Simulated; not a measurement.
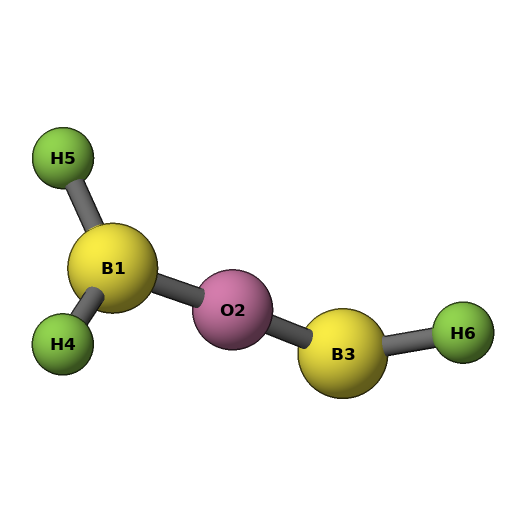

The questions are on Mulliken charges. State: neutral, doublet. The geometry was computed by an optimisation with PBE-D4/def2-SVP. No frequency run is at hand to confirm it as a minimum. Properties computed with UKS PBE-D4/def2-SVP.

List the Mulliken charges.

| atom | value (e) |
| --- | --- |
| B1 | −0.02 |
| O2 | 0.13 |
| B3 | −0.07 |
| H4 | −0.02 |
| H5 | −0.02 |
| H6 | 0.00 |

Mulliken values depend strongly on the basis set and can even reverse the polarity of a bond.

The run behind this (6 atoms in its input) took 21 s of wall time on 2 threads of Intel Xeon. The host was shared, so the time is rough. The program was a development build.
